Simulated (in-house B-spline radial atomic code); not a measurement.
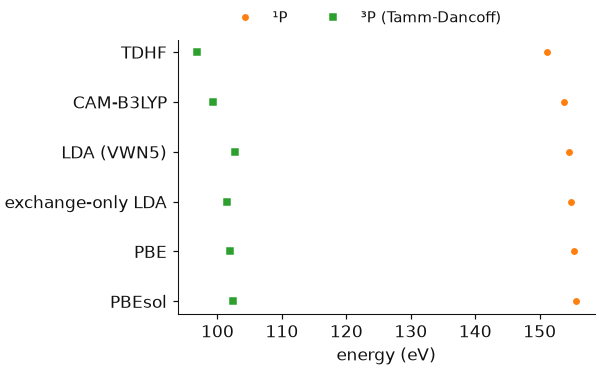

Kr³²⁺ (Z = 36), configuration [He] 2s2. All runs are linear response, scalar-relativistic (spin-free X2C), without spin-orbit coupling, computed with an in-house B-spline radial code. The plot shows the lowest ¹P (full response) and ³P (Tamm-Dancoff) excitations, 2s→2p, by CAM-B3LYP, LDA (VWN5), PBE, PBEsol, TDHF and exchange-only LDA.

Q: How far do the methods spread?

A: The ¹P energy runs from 151.2 eV (TDHF) to 155.6 eV (PBEsol), the ³P energy from 96.8 eV (TDHF) to 102.8 eV (LDA (VWN5)). The gap between the two (full singlet less Tamm-Dancoff triplet) is smallest for LDA (VWN5) (51.9 eV) and largest for TDHF (54.4 eV).

Time and hardware: 6 timed runs behind this took 0.2 to 0.4 s of wall time each (median 0.2 s), on one thread of Arm Neoverse N1. The hosts were shared with other jobs.
